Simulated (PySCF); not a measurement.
# Property calculation, with input and output: B2H2F4

- system: B2H2F4, SMILES F[BH-]1[F+][BH-](F)[F+]1
- method: BP86/def2-TZVP, RKS (PySCF 2.14.0)

The geometry comes from this level: GFN2-xTB.

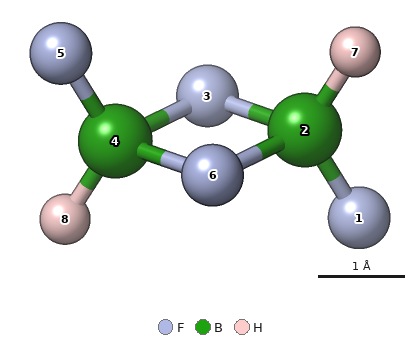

Fig. 1: The structure as given in the input (ball-and-stick view, seen at a tilt; atoms are numbered from 1 in the order of the input). Bond lengths as drawn: B–F 1.32 to 1.53 Å and B–H 1.17 Å.

## Results in brief

```csv
quantity,value
outcome,converged
total energy,−450.654459 hartree
basis functions,198
HOMO,−8.87 eV
LUMO,−0.30 eV
dipole moment,0.01 D
hardware,"1 thread of Intel Xeon @ 2.50GHz (Skylake/Cascade Lake), 192 GiB of memory available, shared host"
wall time,36 s
peak memory,1.7 GiB
```

## Input (run.py)
```python
import numpy
from pyscf import gto, scf, dft, lo

molecule = gto.M(
    atom='''
F      1.043360    -1.440940     1.042990
B      0.990580    -0.282590     0.417020
F      0.244640    -0.475210    -0.901740
B     -0.990130     0.281940    -0.417440
F     -1.044440     1.440610    -1.043620
F     -0.245370     0.477470     0.902280
H      1.942170     0.392310     0.320140
H     -1.940820    -0.393590    -0.319620
''',
    basis='def2-tzvp',
    max_memory=1860,
    verbose=3,
    spin=0,
)

myscf = dft.RKS(molecule)
myscf.xc = 'bp86'
myscf.conv_tol = 1e-06
myscf.grids.level = 4
myscf.kernel()

e_tot = myscf.e_tot
print('E(%s) = %.9f' % ('BP86', e_tot))
myscf.analyze()
quad = myscf.quad_moment()
occ = myscf.mo_coeff[:, myscf.mo_occ > 0]
iaos = lo.vec_lowdin(lo.iao.iao(molecule, occ), myscf.get_ovlp())
c = iaos.T @ myscf.get_ovlp() @ occ
pop_iao, q_iao = scf.hf.mulliken_pop(lo.iao.reference_mol(molecule), (c * myscf.mo_occ[myscf.mo_occ > 0]) @ c.T, numpy.eye(c.shape[0]), verbose=0)
print('IAO charges', numpy.round(q_iao, 4))
```

Launch command:
```bash
OMP_NUM_THREADS=1 python run.py
```

## The program's output
```
converged SCF energy = -450.654458583077
E(BP86) = -450.654458583
**** MO energy ****
MO #1   energy= -24.357554434635   occ= 2
MO #2   energy= -24.3570358990752  occ= 2
MO #3   energy= -24.2966566241487  occ= 2
MO #4   energy= -24.2962780217375  occ= 2
MO #5   energy= -6.64430751298835  occ= 2
MO #6   energy= -6.64402033741551  occ= 2
MO #7   energy= -1.22151553305965  occ= 2
MO #8   energy= -1.15579159761658  occ= 2
MO #9   energy= -1.13308726109919  occ= 2
MO #10  energy= -1.12472359231707  occ= 2
MO #11  energy= -0.596621611023924 occ= 2
MO #12  energy= -0.579787951536722 occ= 2
MO #13  energy= -0.550677321459027 occ= 2
MO #14  energy= -0.518568209562426 occ= 2
MO #15  energy= -0.498163692194371 occ= 2
MO #16  energy= -0.47002199797797  occ= 2
MO #17  energy= -0.44070092692261  occ= 2
MO #18  energy= -0.440334642610475 occ= 2
MO #19  energy= -0.430913184687314 occ= 2
MO #20  energy= -0.40364968539223  occ= 2
MO #21  energy= -0.389675256325517 occ= 2
MO #22  energy= -0.379009673886985 occ= 2
MO #23  energy= -0.354993745629667 occ= 2
MO #24  energy= -0.325796013783208 occ= 2
MO #25  energy= -0.0109848905606249 occ= 0
MO #26  energy= 0.0429027085924208 occ= 0
MO #27  energy= 0.0461427952138027 occ= 0
MO #28  energy= 0.0608522585294984 occ= 0
MO #29  energy= 0.0686928820596404 occ= 0
MO #30  energy= 0.0724606939929933 occ= 0
MO #31  energy= 0.0913678004103349 occ= 0
MO #32  energy= 0.128893688969509  occ= 0
MO #33  energy= 0.158781118044576  occ= 0
MO #34  energy= 0.17066471731703   occ= 0
MO #35  energy= 0.173220624943021  occ= 0
MO #36  energy= 0.183759462733324  occ= 0
MO #37  energy= 0.19578030598095   occ= 0
MO #38  energy= 0.217224017211155  occ= 0
MO #39  energy= 0.256902161870561  occ= 0
MO #40  energy= 0.275933734124563  occ= 0
MO #41  energy= 0.403258788970422  occ= 0
MO #42  energy= 0.406613184426228  occ= 0
MO #43  energy= 0.420426190276488  occ= 0
MO #44  energy= 0.427117798968358  occ= 0
MO #45  energy= 0.432304499429162  occ= 0
MO #46  energy= 0.444650031255131  occ= 0
MO #47  energy= 0.469342791073089  occ= 0
MO #48  energy= 0.512359353447856  occ= 0
MO #49  energy= 0.541581674284195  occ= 0
MO #50  energy= 0.572668103262094  occ= 0
MO #51  energy= 0.579861650068882  occ= 0
MO #52  energy= 0.586015139807955  occ= 0
MO #53  energy= 0.592319790395664  occ= 0
MO #54  energy= 0.594021862717036  occ= 0
MO #55  energy= 0.611001382848076  occ= 0
MO #56  energy= 0.622752036694023  occ= 0
MO #57  energy= 0.662277518202722  occ= 0
MO #58  energy= 0.668760523577586  occ= 0
MO #59  energy= 0.683022514663141  occ= 0
MO #60  energy= 0.700048170524992  occ= 0
MO #61  energy= 0.709244844010242  occ= 0
MO #62  energy= 0.736759243862124  occ= 0
MO #63  energy= 0.755255326445056  occ= 0
MO #64  energy= 0.763657585548437  occ= 0
MO #65  energy= 0.780548148330986  occ= 0
MO #66  energy= 0.856181266553591  occ= 0
MO #67  energy= 0.873043391245743  occ= 0
MO #68  energy= 0.924078628751138  occ= 0
MO #69  energy= 0.932087449597308  occ= 0
MO #70  energy= 1.10527434618178   occ= 0
MO #71  energy= 1.1112434414685    occ= 0
MO #72  energy= 1.12382571956672   occ= 0
MO #73  energy= 1.15144782003853   occ= 0
MO #74  energy= 1.23086211024567   occ= 0
MO #75  energy= 1.25232841907073   occ= 0
MO #76  energy= 1.36543073219331   occ= 0
MO #77  energy= 1.47233520410471   occ= 0
MO #78  energy= 1.48260480738672   occ= 0
MO #79  energy= 1.48533924793048   occ= 0
MO #80  energy= 1.52084770938696   occ= 0
MO #81  energy= 1.58584378113575   occ= 0
MO #82  energy= 1.59306479710272   occ= 0
MO #83  energy= 1.62666107203335   occ= 0
MO #84  energy= 1.64911488665657   occ= 0
MO #85  energy= 1.67221286980401   occ= 0
MO #86  energy= 1.71468114559193   occ= 0
MO #87  energy= 1.72460120737753   occ= 0
MO #88  energy= 1.73409073481089   occ= 0
MO #89  energy= 1.75521669967712   occ= 0
MO #90  energy= 1.76787332789108   occ= 0
MO #91  energy= 1.77780542193337   occ= 0
MO #92  energy= 1.79865052033967   occ= 0
MO #93  energy= 1.90776971074487   occ= 0
MO #94  energy= 1.96863767501463   occ= 0
MO #95  energy= 1.97565751908193   occ= 0
MO #96  energy= 2.00505932916199   occ= 0
MO #97  energy= 2.03963438610482   occ= 0
MO #98  energy= 2.04689010401795   occ= 0
MO #99  energy= 2.07578114087884   occ= 0
MO #100 energy= 2.08217198950865   occ= 0
MO #101 energy= 2.1504931401547    occ= 0
MO #102 energy= 2.19362079175932   occ= 0
MO #103 energy= 2.24880937772298   occ= 0
MO #104 energy= 2.32548625578075   occ= 0
MO #105 energy= 2.33682506683125   occ= 0
MO #106 energy= 2.34640941305997   occ= 0
MO #107 energy= 2.40792873917596   occ= 0
MO #108 energy= 2.47158420207671   occ= 0
MO #109 energy= 2.47505481528162   occ= 0
MO #110 energy= 2.4997913078586    occ= 0
MO #111 energy= 2.52423839418123   occ= 0
MO #112 energy= 2.56719639867585   occ= 0
MO #113 energy= 2.57150232848277   occ= 0
MO #114 energy= 2.63690906772218   occ= 0
MO #115 energy= 2.6737026179635    occ= 0
MO #116 energy= 2.69620169708866   occ= 0
MO #117 energy= 2.73453343836583   occ= 0
MO #118 energy= 2.73661061462135   occ= 0
MO #119 energy= 2.7591830170843    occ= 0
MO #120 energy= 2.77916009283149   occ= 0
MO #121 energy= 2.84154750883476   occ= 0
MO #122 energy= 2.84970123023777   occ= 0
MO #123 energy= 2.85115145506445   occ= 0
MO #124 energy= 2.87630738076891   occ= 0
MO #125 energy= 2.94284290871412   occ= 0
MO #126 energy= 3.05722070289404   occ= 0
MO #127 energy= 3.12656198443685   occ= 0
MO #128 energy= 3.13519850806285   occ= 0
MO #129 energy= 3.3571775496837    occ= 0
MO #130 energy= 3.40467494345258   occ= 0
MO #131 energy= 3.43822555409083   occ= 0
MO #132 energy= 3.49262305474078   occ= 0
MO #133 energy= 3.53342480028045   occ= 0
MO #134 energy= 3.62436579573986   occ= 0
MO #135 energy= 3.72351744488019   occ= 0
MO #136 energy= 3.76070952056776   occ= 0
MO #137 energy= 3.85441921085258   occ= 0
MO #138 energy= 3.87193045434365   occ= 0
MO #139 energy= 3.96295230790055   occ= 0
MO #140 energy= 4.0497198515266    occ= 0
MO #141 energy= 4.12987213385752   occ= 0
MO #142 energy= 4.2142959912324    occ= 0
MO #143 energy= 4.47325746058899   occ= 0
MO #144 energy= 4.69446870891261   occ= 0
MO #145 energy= 6.62396696569536   occ= 0
MO #146 energy= 6.63522667141264   occ= 0
MO #147 energy= 6.6852899541267    occ= 0
MO #148 energy= 6.68583563950178   occ= 0
MO #149 energy= 6.70365844810728   occ= 0
MO #150 energy= 6.70599563162556   occ= 0
MO #151 energy= 6.71318981753818   occ= 0
MO #152 energy= 6.72401463039956   occ= 0
MO #153 energy= 6.73837125361226   occ= 0
MO #154 energy= 6.7397555462476    occ= 0
MO #155 energy= 6.74225095229085   occ= 0
MO #156 energy= 6.76936703566292   occ= 0
MO #157 energy= 6.82088071967911   occ= 0
MO #158 energy= 6.82436929617074   occ= 0
MO #159 energy= 6.82524092179304   occ= 0
MO #160 energy= 6.83316610318706   occ= 0
MO #161 energy= 6.89592019198861   occ= 0
MO #162 energy= 6.9121301266147    occ= 0
MO #163 energy= 6.98630304877161   occ= 0
MO #164 energy= 6.98839195883397   occ= 0
MO #165 energy= 6.98906711150163   occ= 0
MO #166 energy= 6.99580887494336   occ= 0
MO #167 energy= 7.06974689847336   occ= 0
MO #168 energy= 7.07274492465769   occ= 0
MO #169 energy= 7.09444412443691   occ= 0
MO #170 energy= 7.09779503818382   occ= 0
MO #171 energy= 7.10503650586131   occ= 0
MO #172 energy= 7.18747908798258   occ= 0
MO #173 energy= 8.15552051071201   occ= 0
MO #174 energy= 8.17483892809705   occ= 0
MO #175 energy= 8.2022438397476    occ= 0
MO #176 energy= 8.20758820553675   occ= 0
MO #177 energy= 8.37889633776972   occ= 0
MO #178 energy= 8.42502347108409   occ= 0
MO #179 energy= 8.42995835784067   occ= 0
MO #180 energy= 8.43881594263692   occ= 0
MO #181 energy= 8.46500549827286   occ= 0
MO #182 energy= 8.52486358500321   occ= 0
MO #183 energy= 8.54738710069849   occ= 0
MO #184 energy= 8.64901297490284   occ= 0
MO #185 energy= 8.66831881681036   occ= 0
MO #186 energy= 8.70241178361772   occ= 0
MO #187 energy= 8.72538268165141   occ= 0
MO #188 energy= 8.7435312463721    occ= 0
MO #189 energy= 8.75531046348384   occ= 0
MO #190 energy= 8.8364888860638    occ= 0
MO #191 energy= 8.84887318505265   occ= 0
MO #192 energy= 8.88397624648049   occ= 0
MO #193 energy= 14.8700157917992   occ= 0
MO #194 energy= 15.0279369366337   occ= 0
MO #195 energy= 56.6165874323421   occ= 0
MO #196 energy= 56.6446426327256   occ= 0
MO #197 energy= 56.672263133841    occ= 0
MO #198 energy= 56.8593529658749   occ= 0
 ** Mulliken atomic charges  **
charge of    0F =     -0.27806
charge of    1B =      0.47433
charge of    2F =     -0.19850
charge of    3B =      0.47407
charge of    4F =     -0.27862
charge of    5F =     -0.19980
charge of    6H =      0.00337
charge of    7H =      0.00321
Dipole moment(X, Y, Z, Debye):  0.00899, -0.00883, -0.00310
Traceless quadrupole moment (Debye*A):

IAO charges [-0.3066  0.5372 -0.2228  0.5371 -0.3071 -0.2239 -0.0068 -0.007 ]
```

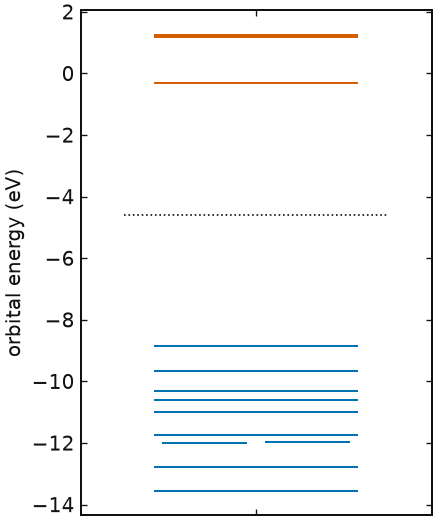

Fig. 2: Orbital energies near the frontier; the dotted line parts filled from empty levels, and levels within 0.02 eV of each other stand side by side. Highest filled −8.87 eV, lowest empty −0.30 eV, 8.57 eV apart.
